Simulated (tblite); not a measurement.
## Frequency calculation of C3H6Ge2NO

C3H6Ge2NO, multiplicity 2, SMILES N#[C][Ge]1[CH2][CH2][GeH2][O]1, computed with GFN2-xTB harmonic vibrations, gas phase (tblite 0.8.0).

It belongs to a series of runs on one base structure; here: H removed from Ge.

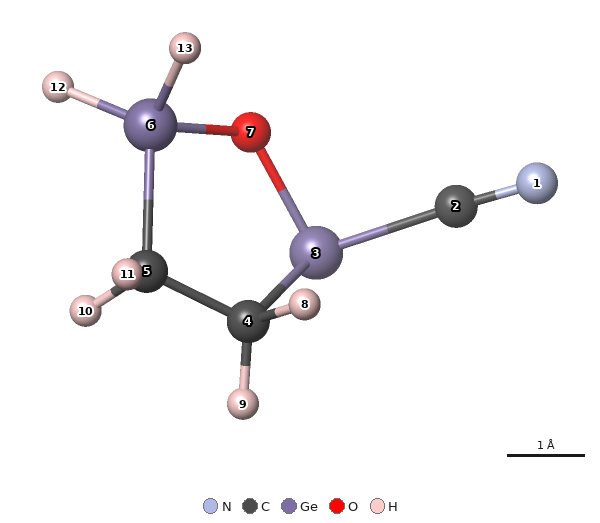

*The structure as given in the input (ball-and-stick view, seen at a tilt; atoms are numbered from 1 in the order of the input). Sticks mark near contacts.*

Bond lengths as drawn: C–C 1.51 Å, C–Ge 2.01 to 2.13 Å, C–H 1.09 Å, C–N 1.15 Å, Ge–H 1.51 Å and Ge–O 1.75 to 1.80 Å.

## Input file
```
{"job": {"kind": "ir", "xc": "GFN2-xTB", "basis": "xTB"}, "charge": 0, "multiplicity": 2}
N      3.712390    -0.984514     0.968662
C      2.808286    -0.900231     0.270082
Ge     1.219778    -0.837700    -0.971097
C     -0.483141    -1.186259     0.259443
C     -1.469552    -0.064506     0.064933
Ge    -0.486881     1.626285    -0.393920
O      1.007449     0.952329    -1.006079
H     -0.039242    -1.183272     1.255650
H     -0.898372    -2.168354     0.044759
H     -2.155737    -0.294822    -0.753262
H     -2.069999     0.086724     0.964529
H     -1.068283     2.471324    -1.502949
H     -0.081084     2.483481     0.781523
```

The first line tells a small driver script what to run in tblite; the rest is the geometry in Å.

Launch command:
```bash
OMP_NUM_THREADS=1 python <driver script> task.json out
```

## What the program printed
```
mode    cm-1     km/mol
  1      43.8      2.37
  2      66.1      2.45
  3     111.8      1.72
  4     130.2      7.43
  5     205.4      1.37
  6     244.9      0.78
  7     276.6      0.97
  8     286.3      6.06
  9     361.7     25.41
 10     400.3     24.72
 11     420.0     19.09
 12     429.9    102.63
 13     542.8    154.62
 14     549.6     53.39
 15     579.6     15.59
 16     654.4     74.66
 17     697.2    114.65
 18     766.0     50.85
 19     799.0    247.90
 20     995.6     18.93
 21    1037.0     92.80
 22    1049.1      1.95
 23    1150.5     31.16
 24    1228.3      6.03
 25    1417.6      2.88
 26    1443.0      2.80
 27    1876.2    228.80
 28    1942.2    530.72
 29    2300.7    169.90
 30    2935.9     24.27
 31    2952.7     17.19
 32    2959.9     18.06
 33    2989.7     29.70
```

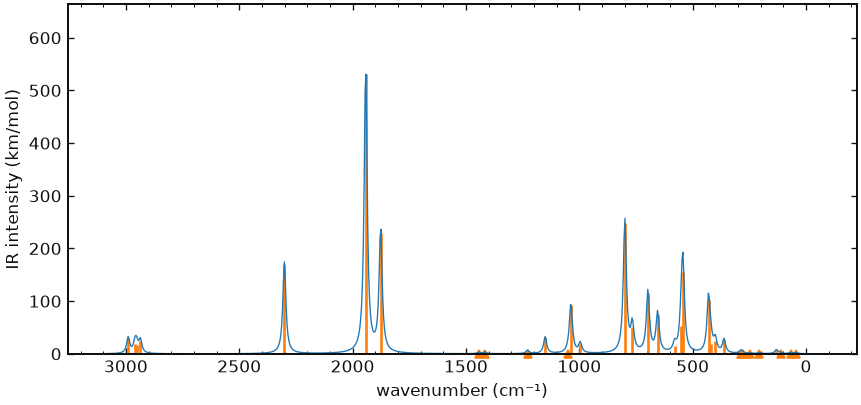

*Harmonic infrared spectrum, unscaled: sticks (degenerate modes added up, dark ones marked on the axis) with a Lorentzian envelope of 16 cm⁻¹ full width, scaled to the tallest stick.*

33 modes from 44 to 2990 cm⁻¹, none imaginary. The strongest line is at 1942 cm⁻¹ (531 km/mol).

## Summary

```tsv
quantity	value
outcome	converged
total energy	−551.6629 eV
zero-point energy	48.3830 kcal/mol
hardware	1 CPU thread, shared host
peak memory	0.18 GiB
```

Run time: the GFN2-xTB harmonic vibrations run behind this (13 atoms in its input) needed 0.46 s on one thread of Arm Neoverse V1. The machine was shared, so the time is rough.
